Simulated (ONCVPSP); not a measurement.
# An ONCV potential for Mo, from input to tests

Aim: build the potential from the settings below, then test how well it stands in for the atom: other configurations, scattering, ghost states and the plane-wave cutoff that it needs.

Program: ONCVPSP 4.0.1.1 (patched build). Reference atom: PBE, scalar-relativistic, spherical and spin-unpolarised. All values are calculated.

**1. Starting point**

The settings as typed:

| Property | Result |
| --- | --- |
| element | molybdenum (Mo, Z = 42) |
| type | optimised norm-conserving Vanderbilt (ONCV) |
| frozen core | [Ar] 3d10 |
| valence charge | 14 |
| reference configuration | 4s2 4p6 4d5 5s1 |
| partial waves | 4s+5s: rc 2.15 bohr, ncon 4, nbas 8, qcut 5.5 1/bohr, 2 projectors; 4p: rc 1.20 bohr, ncon 4, nbas 7, qcut 6.6 1/bohr, 2 projectors, debl 1.3 Ha; 4d: rc 1.95 bohr, ncon 4, nbas 9, qcut 6.4 1/bohr, 2 projectors, debl 1 Ha |
| local potential | polynomial inside 1.20 bohr (lpopt 5, dvloc0 -1 Ha) |
| core correction | polynomial model core, fcfact 0.15 |

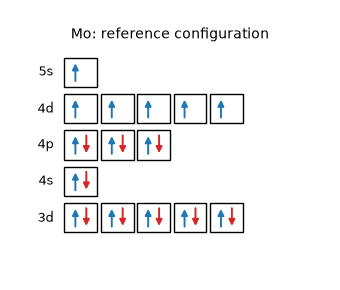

The outer shells as boxes. The arrows follow Hund's rule for the drawing; the calculation itself is spin-unpolarised.

An earlier all-electron run gives the scale for the radii.

All-electron outer shells of the reference configuration (PBE, scalar-relativistic, ld1.x):

| shell | level (eV) | outermost node (bohr) | outermost maximum (bohr) |
| --- | --- | --- | --- |
| 3d | -220.98 | – | 0.32 |
| 4s | -64.35 | 0.51 | 0.99 |
| 4p | -38.49 | 0.52 | 1.08 |
| 5s | -4.09 | 1.34 | 2.93 |
| 4d | -3.75 | 0.53 | 1.38 |
| 5p | -1.04 | 1.54 | 4.11 |

**2. Generating the potential**

File Mo.dat:

```
# ATOM AND REFERENCE CONFIGURATION
# atsym  z   nc   nv     iexc    psfile
  Mo 42.00    6    4        4      upf
#
#   n    l    f
    1    0    2.00
    2    0    2.00
    2    1    6.00
    3    0    2.00
    3    1    6.00
    3    2   10.00
    4    0    2.00
    4    1    6.00
    4    2    5.00
    5    0    1.00
#
# PSEUDOPOTENTIAL AND OPTIMIZATION
# lmax
    2
#
#   l,   rc,      ep,       ncon, nbas, qcut
    0    2.15    0.00    4    8    5.50
    1    1.20    0.00    4    7    6.60
    2    1.95    0.00    4    9    6.40
#
# LOCAL POTENTIAL
# lloc, lpopt,  rc(5),   dvloc0
    4    5    1.20   -1.00
#
# VANDERBILT-KLEINMAN-BYLANDER PROJECTORs
# l, nproj, debl
    0    2    2.80
    1    2    1.30
    2    2    1.00
#
# MODEL CORE CHARGE
# icmod, fcfact, rcfact
    1    0.15    0.00
#
# LOG DERIVATIVE ANALYSIS
# epsh1, epsh2, depsh
   -4.00    5.00    0.02
#
# OUTPUT GRID
# rlmax, drl
    6.00    0.01
#
# TEST CONFIGURATIONS
# ncnf
    4
# nvcnf
#   n    l    f
    4
    4    0    2.00
    4    1    6.00
    4    2    5.00
    5    0    0.00
#
    4
    4    0    2.00
    4    1    6.00
    4    2    4.00
    5    0    0.00
#
    4
    4    0    2.00
    4    1    6.00
    4    2    3.00
    5    0    0.00
#
    4
    4    0    2.00
    4    1    6.00
    4    2    5.00
    5    0    0.50
#
```

The run is started by

```console
$ oncvpsp.x < Mo.dat > Mo.out
```

What the program wrote to Mo.out (without the consistency checks and plot data):

```text
ONCVPSP  (Optimized Norm-Conservinng Vanderbilt PSeudopotential)
scalar-relativistic version 4.0.1.1, modified

#   n    l    f        energy (Ha)
    1    0    2.00    -7.2847040E+02
    2    0    2.00    -1.0288456E+02
    2    1    6.00    -9.1975058E+01
    3    0    2.00    -1.7512271E+01
    3    1    6.00    -1.3936975E+01
    3    2   10.00    -8.1208295E+00
    4    0    2.00    -2.3647141E+00
    4    1    6.00    -1.4143201E+00
    4    2    5.00    -1.3792070E-01
    5    0    1.00    -1.5018184E-01

Reference configufation results
  iterations    29
  all-electron total energy (Ha)   -4.04861934D+03

Begin loop to  construct optimized pseudo wave functions
and semi-local pseudopoentials for all angular momenta

Calculating optimized projector #   1

 for l=   0

    Fraction of norm inside rc  0.986597
    Optimizing pswf for qcut=   5.49 a_B^-1,  ecut=  15.09 Ha
    Residual kinetic energy error=  1.62D-06 Ha

    Energy error per electron        Cutoff
         Ha          eV             Ha
         0.01000     0.27211        4.49
         0.00100     0.02721        5.90
         0.00010     0.00272       10.52
         0.00001     0.00027       13.20

Calculating optimized projector #   2

 for l=   0

    Fraction of norm inside rc  0.110477
    Optimizing pswf for qcut=   5.49 a_B^-1,  ecut=  15.09 Ha
    Residual kinetic energy error=  8.48D-06 Ha

    Energy error per electron        Cutoff
         Ha          eV             Ha
         0.01000     0.27211        3.52
         0.00100     0.02721        5.68
         0.00010     0.00272       11.87
         0.00001     0.00027       14.87

WARNING wellstate: negative energy specified for n= 5 l=  1
WARNING scattering state with energy  0.25000000
WARNING will be used for the first projector

   Wellstate for l =  1  n =  5
     eigenvalue =   0.2500
     asymptotic potential =   0.7500
     half-point radius =  4.0181

Calculating optimized projector #   1

 for l=   1

    Fraction of norm inside rc  0.510403
    Optimizing pswf for qcut=   6.59 a_B^-1,  ecut=  21.74 Ha
    Residual kinetic energy error=  6.43D-03 Ha

    Energy error per electron        Cutoff
         Ha          eV             Ha
         0.01000     0.27211       19.38
         0.00100     0.02721       73.37
         0.00010     0.00272       99.05
         0.00001     0.00027      115.37

Calculating optimized projector #   2

 for l=   1

    Fraction of norm inside rc  0.064225
    Optimizing pswf for qcut=   6.59 a_B^-1,  ecut=  21.74 Ha
    Residual kinetic energy error=  1.46D-03 Ha

    Energy error per electron        Cutoff
         Ha          eV             Ha
         0.01000     0.27211        8.16
         0.00100     0.02721       23.49
         0.00010     0.00272       78.81
         0.00001     0.00027      138.96

   Wellstate for l =  2  n =  5
     eigenvalue =   0.8621
     asymptotic potential =   1.3621
     half-point radius =  3.6598

Calculating optimized projector #   1

 for l=   2

    Fraction of norm inside rc  0.582066
    Optimizing pswf for qcut=   6.41 a_B^-1,  ecut=  20.53 Ha
    Residual kinetic energy error=  2.99D-05 Ha

    Energy error per electron        Cutoff
         Ha          eV             Ha
         0.01000     0.27211       12.62
         0.00100     0.02721       16.16
         0.00010     0.00272       19.10
         0.00001     0.00027       36.92

Calculating optimized projector #   2

 for l=   2

    Fraction of norm inside rc  0.194456
    Optimizing pswf for qcut=   6.41 a_B^-1,  ecut=  20.53 Ha
    Residual kinetic energy error=  6.13D-05 Ha

    Energy error per electron        Cutoff
         Ha          eV             Ha
         0.01000     0.27211       13.19
         0.00100     0.02721       16.93
         0.00010     0.00272       19.93
         0.00001     0.00027       30.04

Construct Vanderbilt / Kleinmman-Bylander projectors

B matrix Hermiticity error, ll=   0
   1   2    1.8378E-04

  Orthonormal projector coefficients  9.1218E+00  1.4086E+00

B matrix Hermiticity error, ll=   1
   1   2    1.7700E-04

  Orthonormal projector coefficients  1.1235E+01  3.8138E+00

B matrix Hermiticity error, ll=   2
   1   2    9.0888E-05

  Orthonormal projector coefficients -3.1048E+00  3.0372E+00

Model core correction analysis
  based on d2Exc/dn_idn_j

d2excae - all-electron derivatives

   -3.421231D-02   -3.014999D-02   -1.463526D-02   -1.508143D-03
   -3.017515D-02   -2.822597D-02   -1.574532D-02   -1.386546D-03
   -1.486448D-02   -1.610125D-02   -1.275856D-02   -1.345588D-03
   -1.775752D-03   -1.888342D-03   -2.136109D-03   -6.006286D-04

d2excps - pseudofunction derivatives with no core correction

   -5.003759D-02   -3.183052D-02   -1.412289D-02   -2.931154D-03
   -3.185552D-02   -3.091049D-02   -1.673284D-02   -1.505045D-03
   -1.435163D-02   -1.708883D-02   -1.328036D-02   -1.331310D-03
   -3.200816D-03   -2.006925D-03   -2.122032D-03   -7.057162D-04

rms 2nd derivative error    4.108966E-03

Polynomial model core charge

d2excps - pseudofunction derivatives with core correction

   -2.947616D-02   -2.630928D-02   -1.296426D-02   -1.357536D-03
   -2.633402D-02   -2.905297D-02   -1.645136D-02   -1.085266D-03
   -1.319324D-02   -1.680727D-02   -1.331442D-02   -1.233610D-03
   -1.625087D-03   -1.587005D-03   -2.024153D-03   -5.855271D-04

rms 2nd derivative error    1.932678E-03

Pseudoatom total energy  -68.501997

Diagnostic tests using Vanderbilt-Kleinman-Bylander pseudopotentials
  1 or more projectors used as specified by nproj input data

   l    rcore       rmatch      e in        delta e   norm test  slope test

   0   2.1579118   2.2234307  -2.3647141   0.0000012   1.0001480   1.0001299
   0   2.1579118   2.2234307  -0.1501818   0.0000007   1.0000178   1.0000138

   1   1.2006919   1.2371475  -1.4143201  -0.0000199   1.0001264   1.0001743
   1   1.2006919   1.2371475   0.2500000   0.0000068   1.0003357   1.0003357

   2   1.9609476   2.0204863  -0.1379207  -0.0000025   1.0000552   1.0000481
   2   1.9609476   2.0204863   0.8620793  -0.0000079   1.0001869   1.0001869

 Testing for bound ghosts
   n   l    E NL Schr. Eq   E Basis Diag.   E Cutoff

   1   0       -2.364713       -2.364712     57.03
   2   0       -0.150181       -0.130617     57.03

   2   1       -1.414340       -1.412015    153.63

   3   2       -0.137923       -0.133847    115.18

 Testing for highly-localized positive-energy ghosts
       l    <radius>/rc     E Basis Diag.   E Cutoff

       0        0.685233        3.020587     57.03  WARNING - GHOST(+)

Test configuration 0

   n   l     f        eae           eps        diff
   1   0  2.0000 -728.47039780
   2   0  2.0000 -102.88456092
   2   1  6.0000  -91.97505839
   3   0  2.0000  -17.51227143
   3   1  6.0000  -13.93697492
   3   2 10.0000   -8.12082945
   4   0  2.0000   -2.36471407   -2.36471289    1.19D-06
   4   1  6.0000   -1.41432009   -1.41433994   -1.99D-05
   4   2  5.0000   -0.13792070   -0.13792325   -2.55D-06
   5   0  1.0000   -0.15018184   -0.15018113    7.10D-07

    Total energies and differences
      AE_ref= -4.04861934D+03  AE_tst= -4.04861934D+03  dif=  0.00D+00
      PS_ref= -6.85019970D+01  PS_tst= -6.85019970D+01  dif=  1.42D-14
      PSP excitation error= -1.42D-14

Test configuration 1

   n   l     f        eae           eps        diff
   1   0  2.0000 -728.71926635
   2   0  2.0000 -103.12951684
   2   1  6.0000  -92.22026278
   3   0  2.0000  -17.75824307
   3   1  6.0000  -14.18292710
   3   2 10.0000   -8.36647840
   4   0  2.0000   -2.61340332   -2.61528144   -1.88D-03
   4   1  6.0000   -1.66434364   -1.66487937   -5.36D-04
   4   2  5.0000   -0.38270971   -0.38269640    1.33D-05

    Total energies and differences
      AE_ref= -4.04861934D+03  AE_tst= -4.04836612D+03  dif=  2.53D-01
      PS_ref= -6.85019970D+01  PS_tst= -6.82486693D+01  dif=  2.53D-01
      PSP excitation error= -1.11D-04

Test configuration 2

   n   l     f        eae           eps        diff
   1   0  2.0000 -729.15509199
   2   0  2.0000 -103.56975447
   2   1  6.0000  -92.66017218
   3   0  2.0000  -18.19629598
   3   1  6.0000  -14.62097519
   3   2 10.0000   -8.80496008
   4   0  2.0000   -3.04115194   -3.04252680   -1.37D-03
   4   1  6.0000   -2.08554804   -2.08573516   -1.87D-04
   4   2  4.0000   -0.76537044   -0.76525447    1.16D-04

    Total energies and differences
      AE_ref= -4.04861934D+03  AE_tst= -4.04779792D+03  dif=  8.21D-01
      PS_ref= -6.85019970D+01  PS_tst= -6.76805090D+01  dif=  8.21D-01
      PSP excitation error= -6.96D-05

Test configuration 3

   n   l     f        eae           eps        diff
   1   0  2.0000 -729.67518224
   2   0  2.0000 -104.09668637
   2   1  6.0000  -93.18668284
   3   0  2.0000  -18.71737570
   3   1  6.0000  -15.14202315
   3   2 10.0000   -9.32684735
   4   0  2.0000   -3.53901479   -3.53998643   -9.72D-04
   4   1  6.0000   -2.57322110   -2.57236761    8.53D-04
   4   2  3.0000   -1.20928239   -1.20843874    8.44D-04

    Total energies and differences
      AE_ref= -4.04861934D+03  AE_tst= -4.04681509D+03  dif=  1.80D+00
      PS_ref= -6.85019970D+01  PS_tst= -6.66980552D+01  dif=  1.80D+00
      PSP excitation error=  3.04D-04

Test configuration 4

   n   l     f        eae           eps        diff
   1   0  2.0000 -728.58846405
   2   0  2.0000 -103.00082049
   2   1  6.0000  -92.09143347
   3   0  2.0000  -17.62903498
   3   1  6.0000  -14.05373026
   3   2 10.0000   -8.23744190
   4   0  2.0000   -2.48292620   -2.48373400   -8.08D-04
   4   1  6.0000   -1.53327375   -1.53351076   -2.37D-04
   4   2  5.0000   -0.25501703   -0.25500081    1.62D-05
   5   0  0.5000   -0.25206680   -0.25211729   -5.05D-05

    Total energies and differences
      AE_ref= -4.04861934D+03  AE_tst= -4.04851913D+03  dif=  1.00D-01
      PS_ref= -6.85019970D+01  PS_tst= -6.84017517D+01  dif=  1.00D-01
      PSP excitation error= -3.37D-05
```

Wall time 5.8 s (1 thread of Neoverse-N1, shared host).

The projector energies used in the p channel were -1.414, 0.250 Ha; the program set a typed value aside.

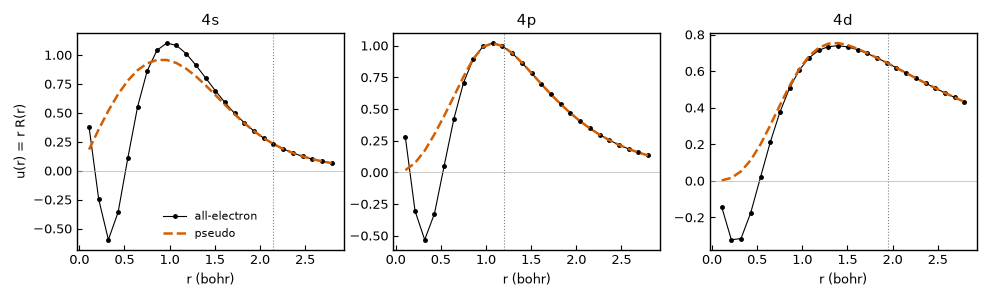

Bound waves of the atom and their pseudo partners (4s, 4p, 4d), with the matching radii dotted. The curves join 26 sampled radii, too few to resolve the innermost nodes.

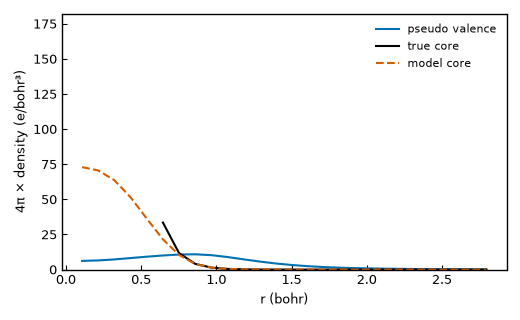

Valence density, true core and model core. The true core is left out near the nucleus, where the program caps it.

**3. Transferability, from the output's test configurations**

Energies count from the reference configuration 4s2 4p6 4d5 5s1; the error is all-electron less pseudo.

```tsv
valence configuration	charge	ΔE all-electron (eV)	error AE − PS (meV)
4s2 4p6 4d5 5s0	+1	6.890	-3.0
4s2 4p6 4d4 5s0	+2	22.352	-1.9
4s2 4p6 4d3 5s0	+3	49.096	+8.3
4s2 4p6 4d5 5s0.5	+0.5	2.727	-0.9
```

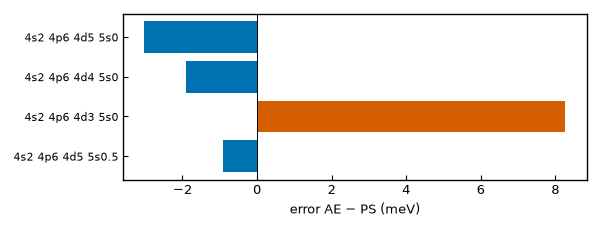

Error of the potential in each test configuration.

**4. Logarithmic derivatives**

Taken from the files of the generation run. The phase is arctan(r·R′/R) of the radial function R, unwrapped, with energies in Ha. A pole is an energy at which the radial function vanishes at the test radius. The pseudo phase is shifted by a multiple of π to meet the all-electron one at the reference energy. Levels narrower than the energy grid can be missing from the poles. The last column is the largest difference on the grid between −0.5 and +0.5 Ha.

```tsv
channel	radius (bohr)	reference (Ha)	poles AE	poles PS	window around the reference with phases within 0.05 rad (Ha)	largest difference near zero (rad)
s	2.18	-0.15	-2.27, 2.82	-2.27, 2.42, 3.72	below 2.5	0.002
p	1.22	-1.41	2.89	2.88	the whole range	0.000
d	1.98	-0.14	0.69	0.69	the whole range	0.000
```

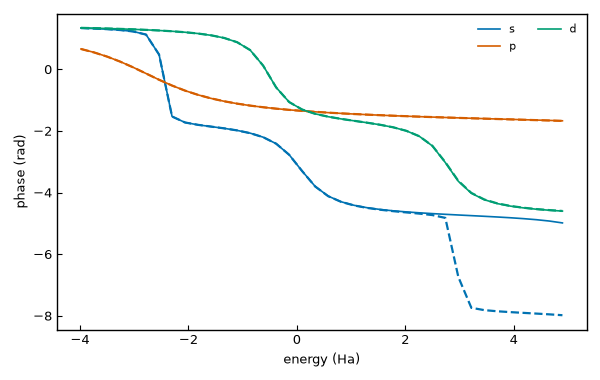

All-electron (solid) and pseudo (dashed) phases against energy.

**5. Convergence and ghost test**

Read off the output, the cutoffs (Ha) at which the residual kinetic energy of the hardest occupied pseudo-wave falls to 1 and 0.1 mHa per electron: 73 Ha and 99 Ha.

The program's own ghost test: no bound ghost flagged; GHOST(+) flagged for s at 82.2 eV.

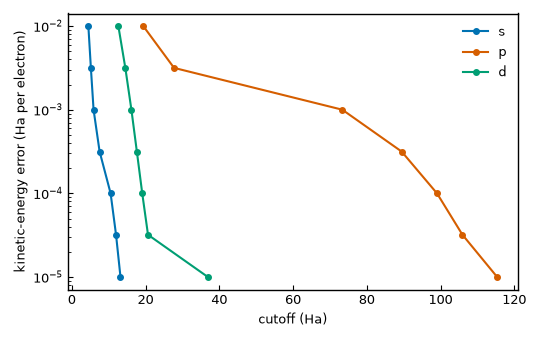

Convergence profile of the first projector's wave in each channel.

**6. What came out**

```
                                                quantity                          value
  cutoffs for 1 and 0.1 mHa per electron, occupied waves                73 Ha and 99 Ha
                                            bound ghosts                     none found
                                          GHOST(+) flags                     s at 82 eV
                            largest test error (AE − PS)  +8.3 meV, for 4s2 4p6 4d3 5s0
largest phase difference near zero energy, channels read                      0.002 rad
 rms error of d²Exc/dn², without and with the model core              4.11 and 1.93 mHa
                 projector energies reset by the program            p: -1.414, 0.250 Ha
```

**Reading.** By total energies transferability is good: the largest error is 8.3 meV on 49.1 eV, for 4s2 4p6 4d3 5s0. By its cutoff, 73 Ha for the looser tolerance, it is very hard. At the looser tolerance the 4p wave is the slowest; 4d needs 16 Ha. It is free of bound ghosts as far as tested. Near zero energy the phases of the channels with partial waves agree within 0.002 rad. The program also flags highly localised states, GHOST(+) (s). All of this concerns the isolated atom, not yet a solid.
